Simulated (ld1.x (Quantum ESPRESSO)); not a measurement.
# Te: generating and testing a PAW potential, part 2 of 2

Task: generate the file, and judge it by its errors in other configurations, its logarithmic derivatives, its ghosts and its cutoff.

ld1.x (Quantum ESPRESSO) 7.5; PBEsol, scalar-relativistic. Step numbers count through all parts.

## (3) Transferability test

Input file Te.test.in:

```
 &input
   title='Te', zed=52., rel=1, dft='PBESOL', iswitch=2,
   config='[Kr] 4d10 5s2 5p4'
 /
 &test
   file_pseudo='Te.UPF', nconf=8,
   configts(1)='4d10 5s2 5p4',
   configts(2)='4d10 5s2 5p3',
   configts(3)='4d10 5s2 5p2',
   configts(4)='4d10 5s2 5p1',
   configts(5)='4d10 5s0 5p6',
   configts(6)='4d10 5s1 5p4',
   configts(7)='4d10 5s1 5p5',
   configts(8)='4d10 5s2 5p0'
 /
```

Started as:

```
$ ld1.x < Te.test.in > Te.test.out
```

Te.test.out, the pseudopotential blocks, each with the warnings that came before it:

```text
     ---------------------- Testing the pseudopotential ----------------------

     Te
     scalar relativistic calculation

     atomic number is 52.00   valence charge is 16.00
     dft =SLA  PW   PSX  PSC   lsd =0 sic =0 latt =0  beta=0.20 tr2=1.0E-14
     mesh =1245 r(mesh) =  99.36066 xmin = -7.00 dx = 0.01250

     n l     nl             e AE (Ry)        e PS (Ry)    De AE-PS (Ry)
     3 2     4D   1(10.00)       -3.05666       -3.05666        0.00000
     1 0     5S   1( 2.00)       -1.11363       -1.11363        0.00000
     2 1     5P   1( 4.00)       -0.43862       -0.43862        0.00000

     eps = 5.5E-16  iter =  4

     Etot =  -13583.173909 Ry,   -6791.586954 Ha, -184808.495841 eV
     Etotps =  -506.162504 Ry,    -253.081252 Ha,   -6886.691702 eV

     Ekin =     336.089484 Ry,     168.044742 Ha,    4572.730381 eV
     Encl =    -659.362876 Ry,    -329.681438 Ha,   -8971.088953 eV
     Ehrt =     162.303797 Ry,      81.151899 Ha,    2208.255657 eV
     Ecxc =    -345.192909 Ry,    -172.596454 Ha,   -4696.588787 eV
     (Ecc =     -22.899688 Ry,     -11.449844 Ha,    -311.566133 eV)

     ---------------------- End of pseudopotential test ----------------------

     ---------------------- Testing the pseudopotential ----------------------

     Te
     scalar relativistic calculation

     atomic number is 52.00   valence charge is 16.00
     dft =SLA  PW   PSX  PSC   lsd =0 sic =0 latt =0  beta=0.20 tr2=1.0E-14
     mesh =1245 r(mesh) =  99.36066 xmin = -7.00 dx = 0.01250

     n l     nl             e AE (Ry)        e PS (Ry)    De AE-PS (Ry)
     3 2     4D   1(10.00)       -3.72087       -3.72120        0.00033
     1 0     5S   1( 2.00)       -1.72772       -1.72775        0.00003
     2 1     5P   1( 3.00)       -1.00816       -1.00817        0.00001

     eps = 1.3E-15  iter = 10

     Etot =  -13582.457072 Ry,   -6791.228536 Ha, -184798.742778 eV
     Etotps =  -505.445486 Ry,    -252.722743 Ha,   -6876.936173 eV
     dEtot_ae =       0.716837 Ry
     dEtot_ps =       0.717018 Ry,   Delta E=      -0.000181 Ry

     Ekin =     335.315122 Ry,     167.657561 Ha,    4562.194645 eV
     Encl =    -648.379597 Ry,    -324.189798 Ha,   -8821.653823 eV
     Ehrt =     152.278369 Ry,      76.139185 Ha,    2071.852762 eV
     Ecxc =    -344.659380 Ry,    -172.329690 Ha,   -4689.329757 eV
     (Ecc =     -22.899688 Ry,     -11.449844 Ha,    -311.566133 eV)

     ---------------------- End of pseudopotential test ----------------------

     ---------------------- Testing the pseudopotential ----------------------

     Te
     scalar relativistic calculation

     atomic number is 52.00   valence charge is 16.00
     dft =SLA  PW   PSX  PSC   lsd =0 sic =0 latt =0  beta=0.20 tr2=1.0E-14
     mesh =1245 r(mesh) =  99.36066 xmin = -7.00 dx = 0.01250

     n l     nl             e AE (Ry)        e PS (Ry)    De AE-PS (Ry)
     3 2     4D   1(10.00)       -4.47959       -4.48090        0.00131
     1 0     5S   1( 2.00)       -2.41080       -2.41096        0.00016
     2 1     5P   1( 2.00)       -1.64323       -1.64330        0.00008

     eps = 8.6E-15  iter =  9

     Etot =  -13581.136391 Ry,   -6790.568195 Ha, -184780.773992 eV
     Etotps =  -504.124423 Ry,    -252.062212 Ha,   -6858.962200 eV
     dEtot_ae =       2.037518 Ry
     dEtot_ps =       2.038081 Ry,   Delta E=      -0.000562 Ry

     Ekin =     333.776348 Ry,     166.888174 Ha,    4541.258558 eV
     Encl =    -635.404039 Ry,    -317.702020 Ha,   -8645.112368 eV
     Ehrt =     141.543902 Ry,      70.771951 Ha,    1925.802893 eV
     Ecxc =    -344.040634 Ry,    -172.020317 Ha,   -4680.911283 eV
     (Ecc =     -22.899688 Ry,     -11.449844 Ha,    -311.566133 eV)

     ---------------------- End of pseudopotential test ----------------------

     Warning: n=3, l=2 expected 0 nodes, found 1
     ---------------------- Testing the pseudopotential ----------------------

     Te
     scalar relativistic calculation

     atomic number is 52.00   valence charge is 16.00
     dft =SLA  PW   PSX  PSC   lsd =0 sic =0 latt =0  beta=0.20 tr2=1.0E-14
     mesh =1245 r(mesh) =  99.36066 xmin = -7.00 dx = 0.01250

     n l     nl             e AE (Ry)        e PS (Ry)    De AE-PS (Ry)
     3 2     4D   1(10.00)       -5.31472       -5.31807        0.00336
     1 0     5S   1( 2.00)       -3.14526       -3.14579        0.00053
     2 1     5P   1( 1.00)       -2.32733       -2.32764        0.00031

     eps = 1.4E-15  iter =  9

     Etot =  -13579.155171 Ry,   -6789.577586 Ha, -184753.818130 eV
     Etotps =  -502.142500 Ry,    -251.071250 Ha,   -6831.996760 eV
     dEtot_ae =       4.018738 Ry
     dEtot_ps =       4.020004 Ry,   Delta E=      -0.001266 Ry

     Ekin =     331.370075 Ry,     165.685038 Ha,    4508.519553 eV
     Encl =    -620.626017 Ry,    -310.313008 Ha,   -8444.047129 eV
     Ehrt =     130.478019 Ry,      65.239009 Ha,    1775.243883 eV
     Ecxc =    -343.364577 Ry,    -171.682289 Ha,   -4671.713067 eV
     (Ecc =     -22.899688 Ry,     -11.449844 Ha,    -311.566133 eV)

     ---------------------- End of pseudopotential test ----------------------

     ---------------------- Testing the pseudopotential ----------------------

     Te
     scalar relativistic calculation

     atomic number is 52.00   valence charge is 16.00
     dft =SLA  PW   PSX  PSC   lsd =0 sic =0 latt =0  beta=0.20 tr2=1.0E-14
     mesh =1245 r(mesh) =  99.36066 xmin = -7.00 dx = 0.01250

     n l     nl             e AE (Ry)        e PS (Ry)    De AE-PS (Ry)
     3 2     4D   1(10.00)       -3.25005       -3.25098        0.00093
     1 0     5S   1( 0.00)       -1.22087       -1.22090        0.00003
     2 1     5P   1( 6.00)       -0.51712       -0.51713        0.00001

     eps = 9.4E-15  iter =  9

     Etot =  -13581.794612 Ry,   -6790.897306 Ha, -184789.729551 eV
     Etotps =  -504.783085 Ry,    -252.391543 Ha,   -6867.923755 eV
     dEtot_ae =       1.379297 Ry
     dEtot_ps =       1.379419 Ry,   Delta E=      -0.000122 Ry

     Ekin =     334.341835 Ry,     167.170917 Ha,    4548.952405 eV
     Encl =    -653.954456 Ry,    -326.977228 Ha,   -8897.503641 eV
     Ehrt =     159.801045 Ry,      79.900523 Ha,    2174.203979 eV
     Ecxc =    -344.971510 Ry,    -172.485755 Ha,   -4693.576497 eV
     (Ecc =     -22.899688 Ry,     -11.449844 Ha,    -311.566133 eV)

     ---------------------- End of pseudopotential test ----------------------

     ---------------------- Testing the pseudopotential ----------------------

     Te
     scalar relativistic calculation

     atomic number is 52.00   valence charge is 16.00
     dft =SLA  PW   PSX  PSC   lsd =0 sic =0 latt =0  beta=0.20 tr2=1.0E-14
     mesh =1245 r(mesh) =  99.36066 xmin = -7.00 dx = 0.01250

     n l     nl             e AE (Ry)        e PS (Ry)    De AE-PS (Ry)
     3 2     4D   1(10.00)       -3.82104       -3.82190        0.00085
     1 0     5S   1( 1.00)       -1.78516       -1.78523        0.00008
     2 1     5P   1( 4.00)       -1.05345       -1.05349        0.00004

     eps = 3.6E-15  iter = 11

     Etot =  -13581.731441 Ry,   -6790.865720 Ha, -184788.870063 eV
     Etotps =  -504.719778 Ry,    -252.359889 Ha,   -6867.062417 eV
     dEtot_ae =       1.442468 Ry
     dEtot_ps =       1.442726 Ry,   Delta E=      -0.000258 Ry

     Ekin =     334.394025 Ry,     167.197012 Ha,    4549.662482 eV
     Encl =    -645.572201 Ry,    -322.786100 Ha,   -8783.457251 eV
     Ehrt =     150.993747 Ry,      75.496873 Ha,    2054.374583 eV
     Ecxc =    -344.535349 Ry,    -172.267675 Ha,   -4687.642231 eV
     (Ecc =     -22.899688 Ry,     -11.449844 Ha,    -311.566133 eV)

     ---------------------- End of pseudopotential test ----------------------

     ---------------------- Testing the pseudopotential ----------------------

     Te
     scalar relativistic calculation

     atomic number is 52.00   valence charge is 16.00
     dft =SLA  PW   PSX  PSC   lsd =0 sic =0 latt =0  beta=0.20 tr2=1.0E-14
     mesh =1245 r(mesh) =  99.36066 xmin = -7.00 dx = 0.01250

     n l     nl             e AE (Ry)        e PS (Ry)    De AE-PS (Ry)
     3 2     4D   1(10.00)       -3.15546       -3.15596        0.00050
     1 0     5S   1( 1.00)       -1.16895       -1.16898        0.00003
     2 1     5P   1( 5.00)       -0.47910       -0.47911        0.00001

     eps = 5.9E-15  iter = 12

     Etot =  -13582.491441 Ry,   -6791.245721 Ha, -184799.210392 eV
     Etotps =  -505.479978 Ry,    -252.739989 Ha,   -6877.405463 eV
     dEtot_ae =       0.682468 Ry
     dEtot_ps =       0.682526 Ry,   Delta E=      -0.000058 Ry

     Ekin =     335.231525 Ry,     167.615762 Ha,    4561.057250 eV
     Encl =    -656.648536 Ry,    -328.324268 Ha,   -8934.158466 eV
     Ehrt =     161.014482 Ry,      80.507241 Ha,    2190.713627 eV
     Ecxc =    -345.077449 Ry,    -172.538724 Ha,   -4695.017874 eV
     (Ecc =     -22.899688 Ry,     -11.449844 Ha,    -311.566133 eV)

     ---------------------- End of pseudopotential test ----------------------

     ---------------------- Testing the pseudopotential ----------------------

     Te
     scalar relativistic calculation

     atomic number is 52.00   valence charge is 16.00
     dft =SLA  PW   PSX  PSC   lsd =0 sic =0 latt =0  beta=0.20 tr2=1.0E-14
     mesh =1245 r(mesh) =  99.36066 xmin = -7.00 dx = 0.01250

     n l     nl             e AE (Ry)        e PS (Ry)    De AE-PS (Ry)
     3 2     4D   1(10.00)       -6.21503       -6.22206        0.00704  !
     1 0     5S   1( 2.00)       -3.91848       -3.91987        0.00139
     2 1     5P   1( 0.00)       -3.04816       -3.04908        0.00091

     eps = 2.4E-15  iter =  9

     Etot =  -13576.470756 Ry,   -6788.235378 Ha, -184717.294797 eV
     Etotps =  -499.456792 Ry,    -249.728396 Ha,   -6795.455841 eV
     dEtot_ae =       6.703153 Ry
     dEtot_ps =       6.705712 Ry,   Delta E=      -0.002559 Ry

     Ekin =     328.012856 Ry,     164.006428 Ha,    4462.842258 eV
     Encl =    -604.141115 Ry,    -302.070557 Ha,   -8219.758611 eV
     Ehrt =     119.326507 Ry,      59.663254 Ha,    1623.519841 eV
     Ecxc =    -342.655041 Ry,    -171.327520 Ha,   -4662.059328 eV
     (Ecc =     -22.899688 Ry,     -11.449844 Ha,    -311.566133 eV)

     ---------------------- End of pseudopotential test ----------------------
```

The tests as a table, with energies relative to 4d10 5s2 5p4. A star marks tests that logged a warning.

| valence configuration | charge | ΔE all-electron (eV) | error AE − PS (meV) |
| --- | --- | --- | --- |
| 4d10 5s2 5p3 | +1 | 9.753 | -2.5 |
| 4d10 5s2 5p2 | +2 | 27.722 | -7.6 |
| 4d10 5s2 5p1 * | +3 | 54.678 | -17 |
| 4d10 5s0 5p6 | 0 | 18.766 | -1.7 |
| 4d10 5s1 5p4 | +1 | 19.626 | -3.5 |
| 4d10 5s1 5p5 | 0 | 9.285 | -0.8 |
| 4d10 5s2 5p0 | +4 | 91.201 | -35 |

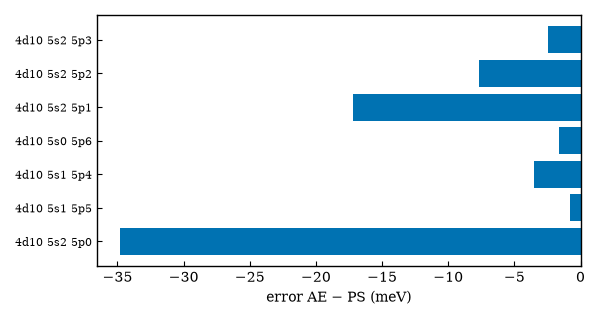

Error of the potential in each test configuration.

## (4) Logarithmic derivatives

Taken from the files of the generation run. The phase is arctan(r·u′/u) with u = r·R, unwrapped, with energies in Ry. A pole is an energy at which the radial function vanishes at the test radius. The pseudo phase is shifted by a multiple of π to meet the all-electron one at the reference energy. Levels narrower than the energy grid can be missing from the poles. The last column is the largest difference on the grid between −1 and +1 Ry.

```tsv
channel	radius (bohr)	reference (Ry)	poles AE	poles PS	window around the reference with phases within 0.05 rad (Ry)	largest difference near zero (rad)
s	2.50	-1.11	0.12	0.12	the whole range	0.000
p	2.50	-0.44	1.51	1.51	below 4.5	0.000
d	2.50	-3.06	-3.01, 3.93	-3.01, 4.07	the whole range	0.020
```

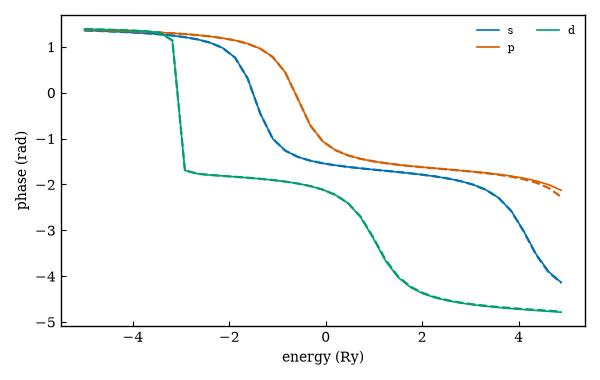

All-electron (solid) and pseudo (dashed) phases against energy.

## (5) Cutoff and ghost test in a Bessel basis

A separate test, outside the generator: the pseudo-atom's Hamiltonian at the reference potential is diagonalised in spherical Bessel functions j_l(qr) that vanish at 20 bohr, with q² up to the cutoff.

All-electron valence levels (Ry): 5s -1.1136, 5p -0.4386, 4d -3.0567. The lowest levels of each channel (Ry) by cutoff; the last column sums, over occupied levels, occupation times the distance from the level at 400 Ry. A positive value at high cutoff is not a bound level.

```tsv
cutoff (Ry)	s #1	p #1	d #1	f #1	Σ f·Δε (mRy)
8	-1.1136	-0.4375	-0.1158	0.1133	29416.2
15	-1.1138	-0.4388	-0.6510	0.1133	24058.4
21	-1.1138	-0.4389	-1.3789	0.1133	16779.0
35	-1.1139	-0.4389	-2.5543	0.1133	5024.2
45	-1.1139	-0.4389	-2.9179	0.1133	1388.3
60	-1.1139	-0.4389	-3.0480	0.1133	87.6
80	-1.1139	-0.4389	-3.0551	0.1133	16.5
100	-1.1139	-0.4389	-3.0560	0.1133	7.8
110	-1.1139	-0.4389	-3.0564	0.1133	3.6
140	-1.1139	-0.4389	-3.0566	0.1133	1.6
160	-1.1139	-0.4389	-3.0566	0.1133	0.9
200	-1.1139	-0.4389	-3.0567	0.1133	0.3
400	-1.1139	-0.4389	-3.0567	0.1133	0.0
```

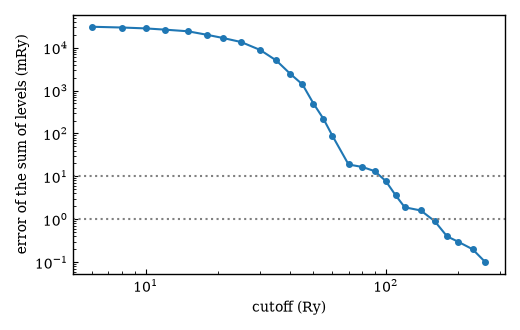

Occupation-weighted error of the valence levels against the cutoff; the dotted lines mark 10 and 1 mRy.

The sum stays within 10 mRy from 100 Ry and within 1 mRy from 160 Ry. The sum leaves out empty levels, which can need more. Ghost test: no level below the all-electron spectrum of its channel (s, p, d, f tested).

## (6) Results

The summary covers parts 1 to 2.

| quantity | value |
| --- | --- |
| cutoffs for 10 and 1 mRy, occupied levels | 100 Ry and 160 Ry |
| bound ghosts | none found |
| largest test error (AE − PS) | -35 meV, for 4d10 5s2 5p0 |
| largest phase difference near zero energy, channels read | 0.020 rad |
| lowest eigenvalue of the overlap (Bessel basis) | 0.557 (s) |
| density cutoff estimated by the generator | 317 Ry |

The worst unpolarised test, 4d10 5s2 5p0, is off by 35 meV on 91.2 eV; by total energies transferability rates as fair. That test lies far up in energy; among those under 40 eV, nearer to bonding, the largest error is 7.6 meV. The potential is hard: the looser tolerance needs 100 Ry. The slowest occupied level is 4d: taken alone it needs 100 Ry to come within 1 mRy, against 10 Ry for 5p. The Bessel-basis test finds no level below the valence levels. Near zero energy the phases of the channels with partial waves agree within 0.020 rad. All of this concerns the isolated atom, not yet a solid.

Time and hardware: the calculation behind this needed 2 s of wall time on one thread of Arm Neoverse V1. The machine was shared, so the time is rough.
